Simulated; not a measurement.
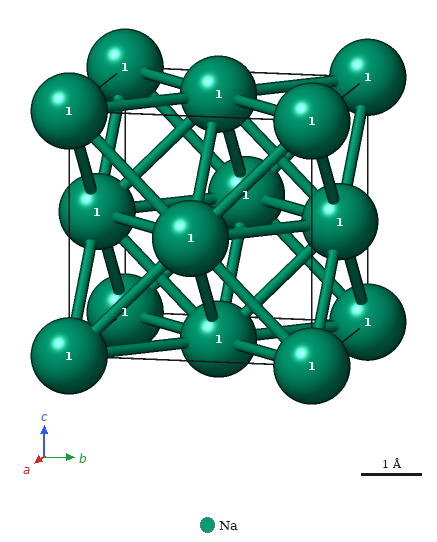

The input geometry (ball-and-stick view of the cell 4 times as large as that of the calculation, set on its symmetry axes, seen slightly off an axis; atoms are numbered from 1 in the order of the input). An atom can appear more than once, as a periodic image. Near neighbours in the periodic cell (some may lie outside the picture): Na has 12 Na at 2.97 Å.

Run report: Na, single-point calculation

System: Na (1 atom in the cell).
Method: DFT, PBEsol, PAW with the program's default frozen-core files, scalar-relativistic, no spin polarisation.

Its volume is 0.51 times that of the source entry. It belongs to a series of runs on one base structure; here: volume scaled by 0.51, to set the pressure. Figures and captions count atoms from 1; the log counts them from 0 in places.

## Input file
```yaml
crystal:
  lattice:
    - [0.0, 2.0985988386, 2.0985988386]
    - [2.0985988386, 0.0, 2.0985988386]
    - [2.0985988386, 2.0985988386, 0.0]
  atoms:
    - { symbol: Na, position: [0.0, 0.0, 0.0] }
kpoints:
  mp_grid: { grid: [16, 16, 16] }
scf:
  occupations: { method: fermi_dirac, width: 0.1 }
hamiltonian:
  xc: pbesol
  pseudopotentials: { kind: paw }
output:
  forces: true
  stress: true
  eigenvalues: true
```

Machine: 1 thread of Arm Neoverse V2, 112 GiB of memory available, shared host.

Run as:
```bash
dft run input.yaml --threads 1 --pin off --max-ram 3584MiB --backend cpu --events-out ev --progress --plain --runs-dir out
```

## What the program printed
```
Engine: dft, aarch64-unknown-linux-gnu
Pseudopotentials: kind: paw
Pseudopotential: Na, paw, valence charge 9, recommended cutoff 420 eV (normal), Na.paw
Functional definition: PBEsol
  exchange = pbesol_x
  correlation = pbesol_c
Crystal: 1 atoms, lattice volume = 18.485 Å³
Basis set: ecut = 420 eV, 339 PW (Γ), exchange–correlation on 40×40×40 points (8 copies of the dense FFT grid, shifted against one another)
Bands: 9, of which v1, the nominal top of the filled ones, is band 5 counted from 1 (4 counted from 0)
Symmetry: 48 space group operations
Space group: Fm-3m (ITA 225), of the structure as read, at distance tolerance 2.6e-5 Å
k-points: 145 of 4096
Non-local potential: Na, projectors of the file, l = 0: 3, l = 1: 2, l = 2: 1
PAW form: soft (Blöchl's): semilocal exchange-correlation on the pseudo side does not see the compensation charge
PAW frozen core: Na, regenerated for the run's functional, and the local potential with it (the file was generated under x = pbe(κ = 0.804, μ = 0.2195149727645171), c = pbe(β = 0.06672455060314922))
PAW one-centre angular grid: Na, 110 points (default); XC on 64 Gauss nodes
Initial density: superposition of atomic densities (neutral atoms: chi_scale 0, normalization atom), corrected by the library's trained network
Initial wavefunctions: pseudopotential atomic-orbital guess
Functional: x = pbesol(κ = 0.804, μ = 0.12345679012345678), c = pbesol(β = 0.046)
SCF iter   1: F=—  HF=-1475.273536 eV  |F-HF|=—  |Δ(HF+E_count)|=         —  Δρ=3.83e-3  dr2=1.34e-3  ethr=1.77e-3  ⟨swp⟩=5.0  Hψ=8654  notcnv=0
preconditioner: auto → none  [metal: Δε(μ)=0.156 eV  Ē_g=11.778 eV  σ=0.100 eV  W_gap=0.36  n_scr=0 (ndim 8)  ℏωp=8.6 eV  f_vac=0.000  D(μ)=0.30/eV (n_scr^D=0)]
SCF iter   2: F=—  HF=-1475.272236 eV  |F-HF|=—  |Δ(HF+E_count)|=   1.30e-3  Δρ=3.90e-4  dr2=1.86e-5  ethr=1.49e-5  ⟨swp⟩=2.4  Hψ=3126  notcnv=0
SCF iter   3: F=—  HF=-1475.272209 eV  |F-HF|=—  |Δ(HF+E_count)|=   2.72e-5  Δρ=1.45e-4  dr2=1.11e-6  ethr=2.07e-7  ⟨swp⟩=2.0  Hψ=1885  notcnv=0
iter 4 did not close the SCF: its close was put off for the readings that it lacked (scf_convergence_deferred on its scf_iter line)
SCF iter   4: F=-1475.272206 eV  HF=-1475.272206 eV  |F-HF|=2.22e-8  |Δ(HF+E_count)|=   2.83e-6  Δρ=1.35e-5  dr2=1.38e-8  ethr=1.23e-8  ⟨swp⟩=2.4  Hψ=1622  notcnv=0
iter 5 did not close the SCF: its close was put off for the readings that it lacked (scf_convergence_deferred on its scf_iter line)
SCF iter   5: F=-1475.272206 eV  HF=-1475.272206 eV  |F-HF|=1.15e-9  |Δ(HF+E_count)|=   1.09e-8  Δρ=3.81e-6  dr2=9.08e-10  ethr=1.53e-10  ⟨swp⟩=2.4  Hψ=2061  notcnv=0
SCF iter   6: F=-1475.272206 eV  HF=-1475.272206 eV  |F-HF|=6.82e-13  |Δ(HF+E_count)|=  6.68e-10  Δρ=6.26e-8  dr2=5.32e-13  ethr=1.01e-11  ⟨swp⟩=1.8  Hψ=3952  notcnv=0
SCF 1 converged in 6 iterations: F = -1475.272206 eV  dr2 = 5.32e-13
  greatest PAW one-centre occupation: 0.999 electrons in one spin orbital (limit 2), on the Na atom at site 0 (counted from 0), in its partial waves of l = 0
```

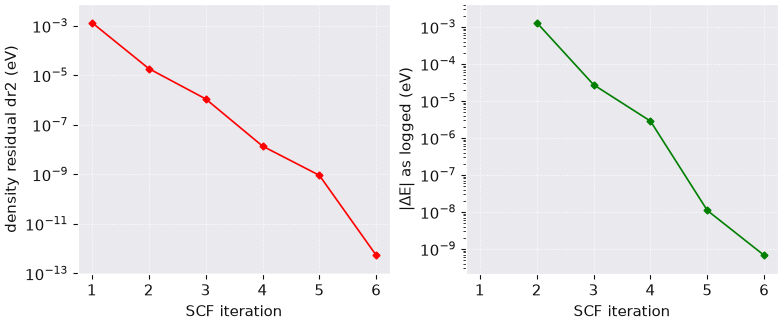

Convergence of the self-consistent field: density residual dr2 and size of the energy change against the SCF iteration. The residual falls at every step.

```
SCF converged after 6 iterations
Free energy (F): -1475.272206 eV
Harris-Foulkes:  -1475.272206 eV  (|F-HF|=6.82e-13)
Internal energy: -1475.262213 eV  (E = F + TS)
E sigma→0 (E₀):  -1475.267210 eV
Entropy (-TS):   -0.009993 eV (-9.993 meV/atom)
Fermi energy:    6.144837 eV
--- Per-component energies (eV) ---
  E_band       = -201.678871
  E_kinetic    = 122.441677
  E_local      = -1218.518908  (includes V_loc(G=0)·N_el)
  E_nonlocal   = 116.751931
  E_hartree    = 433.367947
  E_xc         = -38.968941
  E_vxc        = -50.453069  (∫ρ·V_xc dr)
  E_paw        = -253.340362  (= ΣΔE_a)
  E_vpaw       = -38.636376  (= ΣTr[D̂ρ^β])
  E_aug_tail   = -0.000025  (compensation charges beyond the density's cutoff)
  E_ewald      = -637.050227
  E_core_change = 0.054694  (= ΣΔE_core)
  E_smearing   = -0.009993  (= −TS)
  E_closure    = 0.000000  (closes the sum)
  Σ components = -1475.272206   (vs F -1475.272206, Δ=0.00e0)
--- Forces (eV/Å), atoms counted from 1 ---
  atom   1  Na     0.00000000     0.00000000    -0.00000000
  max |Σ_I F_I| component: 1.44e-32 eV/Å
--- Stress (GPa, compression-positive) ---
       18.722635       0.000000      -0.000000
        0.000000      18.722635       0.000000
        0.000000      -0.000000      18.722635
  P = ⅓ Tr σ = 18.7226 GPa (187.226 kbar)
--- Band table (eV; the first three rows and the last of 145) ---
  k-point 0: bands = ["-46.6874", "-18.6246", "-18.6246", "-18.6246", "1.0225", "21.9848", "21.9848", "21.9848", "23.8647"]
  k-point 1: bands = ["-46.6858", "-18.6381", "-18.6261", "-18.6261", "1.1308", "20.5650", "21.9183", "21.9183", "24.6413"]
  k-point 2: bands = ["-46.6813", "-18.6761", "-18.6304", "-18.6304", "1.4529", "18.4437", "21.7356", "21.7356", "24.3750"]
  k-point 144: bands = ["-46.6320", "-18.8363", "-18.8363", "-18.7429", "9.9750", "10.5366", "10.5366", "14.8993", "25.5950"]
```

## Results in brief

| quantity | value |
| --- | --- |
| outcome | converged |
| space group (tolerance 0.01 Å) | Fm-3m (225) |
| electrons treated | 9 |
| free energy | −1475.2722 eV |
| Fermi energy | 6.145 eV |
| pressure | 18.72 GPa |
| largest force (length of the vector) | under 0.001 eV/Å |
| wall time | 1.6 s |
| peak memory | 0.26 GiB |

## Notes

The cell is under a pressure of 18.7 GPa at this level, so it is not at its equilibrium volume.
